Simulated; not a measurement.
## Phonon calculation, with input and output: Mg₅NiS₆

Mg₅NiS₆ (12 atoms in the cell), computed with DFT PBE, scalar-relativistic, plane waves, PAW.

The structure was made by a generator, so it may or may not be a known phase. The run did not end well. Figures and captions count atoms from 1; the log counts them from 0 in places.

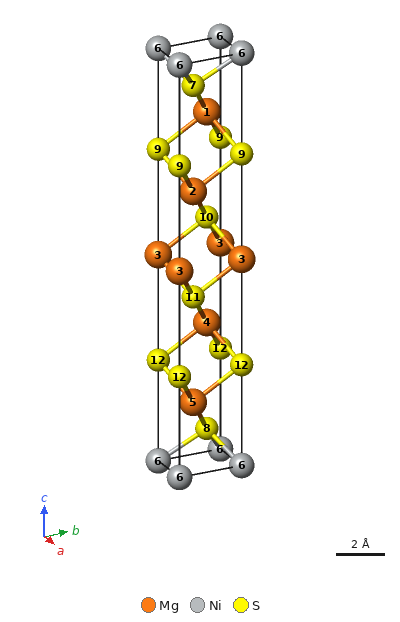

**Figure 1.** The structure (ball-and-stick view of the cell of the calculation, seen slightly off an axis; atoms are numbered from 1 in the order of the input). An atom can appear more than once, as a periodic image. Near neighbours in the periodic cell (some may lie outside the picture): Mg has 6 S at 2.60 to 2.62 Å; Ni has 6 S at 2.48 Å; S has 3 Mg at 2.62 Å and 3 Ni at 2.48 Å; S has 6 Mg at 2.60 Å.

The input:
```yaml
crystal:
  lattice:
    - [3.6629884751, 0.0, 0.0]
    - [-1.8314942375, 3.1722410732, 0.0]
    - [0.0, 0.0, 17.8019974078]
  atoms:
    - { symbol: Mg, position: [0.3333333333, 0.6666666667, 0.84083555] }
    - { symbol: Mg, position: [0.6666666667, 0.3333333333, 0.6704647049] }
    - { symbol: Mg, position: [0.0, 0.0, 0.5] }
    - { symbol: Mg, position: [0.3333333333, 0.6666666667, 0.3295352951] }
    - { symbol: Mg, position: [0.6666666667, 0.3333333333, 0.15916445] }
    - { symbol: Ni, position: [0.0, 0.0, 0.0], spin: 1.45 }
    - { symbol: S, position: [0.6666666667, 0.3333333333, 0.927434623], spin: 0.22 }
    - { symbol: S, position: [0.3333333333, 0.6666666667, 0.072565377], spin: 0.22 }
    - { symbol: S, position: [0.0, 0.0, 0.7556682352] }
    - { symbol: S, position: [0.3333333333, 0.6666666667, 0.5852244316] }
    - { symbol: S, position: [0.6666666667, 0.3333333333, 0.4147755684] }
    - { symbol: S, position: [0.0, 0.0, 0.2443317648] }
basis:
  ecutwfc: 420
kpoints:
  mp_grid: { grid: [12, 12, 2] }
hamiltonian:
  xc: pbe
scf:
  occupations: { method: gaussian, width: 0.02 }
output:
  eigenvalues: true
  populations: true
magnetization:
  spin_polarized: true
phonons:
  method: dfpt
  dielectric: true
  rigid_motions: translations
```

Command:
```bash
dft run input.yaml --threads 4 --pin off --max-ram 8192MiB --backend cpu --events-out ev --progress --plain --runs-dir out
```

What the program printed:
```
Engine: dft, x86_64-unknown-linux-gnu
Pseudopotentials: kind: paw
Pseudopotential: Mg, paw, valence charge 10, recommended cutoff 420 eV (normal), Mg.paw
Pseudopotential: Ni, paw, valence charge 18, recommended cutoff 420 eV (normal), Ni.paw
Pseudopotential: S, paw, valence charge 6, recommended cutoff 420 eV (normal), S.paw
Functional definition: PBE
  parameter kappa = 0.804
  parameter beta = 0.06672455060314922
  exchange = pbe_x(kappa = kappa, mu = beta*pi^2/3)
  correlation = pbe_c(beta = beta)
Crystal: 12 atoms, lattice volume = 206.857 Å³
Basis set: ecut = 420 eV, 3971 PW (Γ), exchange–correlation on 50×50×240 points (8 copies of the dense FFT grid, shifted against one another)
Bands: 65, of which v1, the nominal top of the filled ones, is band 52 counted from 1 (51 counted from 0)
Symmetry: 12 space group operations
Space group: P-3m1 (ITA 164), of the structure as read, at distance tolerance 5.9e-5 Å
Magnetic group: BNS 164.85 (UNI 1315), of the structure as read, at distance tolerance 5.9e-5 Å
k-points: 38 of 288
Non-local potential: Mg, projectors of the file, l = 0: 3, l = 1: 2, l = 2: 1
Non-local potential: Ni, projectors of the file, l = 0: 3, l = 1: 2, l = 2: 3, l = 3: 1
Non-local potential: S, projectors of the file, l = 0: 2, l = 1: 2, l = 2: 2
PAW form: soft (Blöchl's): semilocal exchange-correlation on the pseudo side does not see the compensation charge
PAW one-centre angular grid: Mg, 110 points (default); XC on 64 Gauss nodes
PAW one-centre angular grid: Ni, 590 points (default); XC on 64 Gauss nodes
PAW one-centre angular grid: S, 110 points (default); XC on 64 Gauss nodes
Initial density: superposition of atomic densities (chi_scale 0.1, normalization cell, long waves of neutral atoms (reshape's long-wave potential 2.21 eV rms, cloud 2.46 Å wide))
Starting moments: Σ|m| = 1.89 μB on 3 of 12 sites
Initial wavefunctions: pseudopotential atomic-orbital guess
Functional: x = pbe(κ = 0.804, μ = 0.2195149727645171), c = pbe(β = 0.06672455060314922)
SCF 1 converged in 11 iterations: F = -20885.400073 eV  dr2 = 5.49e-9
  greatest PAW one-centre occupation: 1.002 electrons in one spin orbital (limit 2), on the Ni atom at site 5 (counted from 0), in its partial waves of l = 1
a single point of the input's cell can leave the moments in the input for a lower state (scf.lower_state_search): this run first made a single point of its cell. This run's own SCFs start from the density of the state that the single point found, with the moments in the input. The single point stayed on the moments in the input.
k-points: 86 of 288 (irreducible under 2 space group operations, time reversal used)
Initial density: read from a saved state, or passed on in memory by an earlier SCF of this step, an earlier step, the calling program or the single point that the run made first
Stability of the state it starts from, as read at its close in the collinear treatment: not read negative (Ritz values of 1 − χ₀K, real part plus size of imaginary part, from 0.93 to 0.98, by its mixing steps under the symmetry group of the SCF that read it); its run was given moments
Starting moments: Σ|m| = 1.89 μB on 3 of 12 sites; this step starts from the density that it was given
iter 1 solved again at ethr=4.80e-8 eV; its pass at ethr=3.10e-3 eV (dr2=4.99e-5 eV) is discarded
SCF iter   1: F=—  HF=-20885.400034 eV  |F-HF|=—  |Δ(HF+E_count)|=         —  Δρ=6.10e-7 (↑3.91e-7 ↓6.10e-7)  dr2=3.10e-9  dr2_m=9.74e-11  M=2.000 μB ∫|m|=2.066 μB  β_m=0.65  ethr=4.80e-8  ⟨swp⟩=5.1  Hψ=82553  notcnv=0  defer=7
eigensolver tolerance schedule: the retry pair's looser diagonalisation over-reported the residual by 16111.09 of it (diagonalisation noise at 0.33 of the residual, at the tolerance the schedule requests for it); recorded, not acted on — ethr = c·dr2/N_el stays at c = 1.0e-1
preconditioner: auto → Resta (q_TF=auto, 2.433 Å⁻¹)  ε∞=5.1  [insulator: Δε(μ)=0.316 eV  Ē_g=9.554 eV  σ=0.020 eV  W_gap=1.00  n_scr=66 (ndim 8)  ℏωp=19.3 eV  f_vac=0.000  D(μ)=0.00/eV (n_scr^D=0)  ε∞_Penn≈5.1]
spin=Collinear: Resta preconditioning applied to the charge; magnetization (m = ρ↑ − ρ↓) channel mixes plain (no charge-response kernel on spin).
SCF iter   2: F=—  HF=-20885.400073 eV  |F-HF|=—  |Δ(HF+E_count)|=   3.98e-5  Δρ=3.85e-7 (↑3.85e-7 ↓3.43e-7)  dr2=8.24e-10  dr2_m=5.89e-12  M=2.000 μB ∫|m|=2.066 μB  β_m=0.44  ethr=2.98e-12  ⟨swp⟩=3.0  Hψ=24232  notcnv=0  defer=5
SCF iter   3: F=—  HF=-20885.400073 eV  |F-HF|=—  |Δ(HF+E_count)|=  1.24e-10  Δρ=2.32e-7 (↑1.77e-7 ↓2.32e-7)  dr2=2.87e-10  dr2_m=6.94e-12  M=2.000 μB ∫|m|=2.066 μB  β_m=0.52  ethr=1.00e-12  ⟨swp⟩=2.0  Hψ=19129  notcnv=0  defer=4
SCF iter   4: F=—  HF=-20885.400073 eV  |F-HF|=—  |Δ(HF+E_count)|=  1.02e-10  Δρ=1.07e-7 (↑1.07e-7 ↓1.03e-7)  dr2=8.25e-11  dr2_m=3.77e-12  M=2.000 μB ∫|m|=2.066 μB  β_m=0.72  ethr=1.00e-12  ⟨swp⟩=1.8  Hψ=11516  notcnv=0  defer=4
iter 5 met the thresholds in force, and the SCF goes on: an eigenvalue changes by 0.06 meV, over its tolerance of 0.05 meV (output.eigenvalues, Limitations)
SCF iter   5: F=-20885.400073 eV  HF=-20885.400073 eV  |F-HF|=5.46e-11  |Δ(HF+E_count)|=  7.64e-11  Δρ=1.51e-7 (↑2.33e-8 ↓1.51e-7)  dr2=6.25e-11  dr2_m=1.13e-11  M=2.000 μB ∫|m|=2.066 μB  β_m=0.86  ethr=1.00e-12  ⟨swp⟩=5.8  Hψ=49683  notcnv=0
SCF iter   6: F=-20885.400073 eV  HF=-20885.400073 eV  |F-HF|=1.82e-11  |Δ(HF+E_count)|=  3.64e-12  Δρ=5.49e-8 (↑1.27e-8 ↓5.49e-8)  dr2=1.03e-11  dr2_m=1.25e-12  M=2.000 μB ∫|m|=2.066 μB  ethr=1.00e-12  ⟨swp⟩=3.8  Hψ=41510  notcnv=0
the search or the solves at the SCF's close seem to have found levels that the self-consistency loop had missed (the run counts 1). By its estimate they hold under 1e-12 electrons; where the run keeps them, the occupations were computed again with them
SCF 2 converged in 6 iterations: F = -20885.400073 eV  dr2 = 1.03e-11
DFPT response loops at Γ: preconditioner auto → Resta (q_TF=auto, 2.433 Å⁻¹)  ε∞=8.1 (no band partly filled); β = 1.00, the filter's whole step (`scf.mixing.beta` (0.30) is not read by the response loops at its default; to damp them type it under 1.00, their step now; it binds the ground state too); Broyden in place of MSR1
the response loops of the zone centre start from zero, take more passes and end by a threshold: the memory limit or budget leaves too little room for the subspace of the ground state's own states beside the solves, or none could be made (phonons.method)
```

Outcome:

```tsv
quantity	value
outcome	stopped at the time limit
space group (tolerance 0.01 Å)	P-3m1 (164)
hardware	4 threads of Intel Xeon @ 2.50GHz (Skylake/Cascade Lake), 189 GiB of memory available, shared host
wall time	27 min (CPU time 1.6 h)
peak memory	6.3 GiB
```

The run was cut off by its time limit, so the output is incomplete.
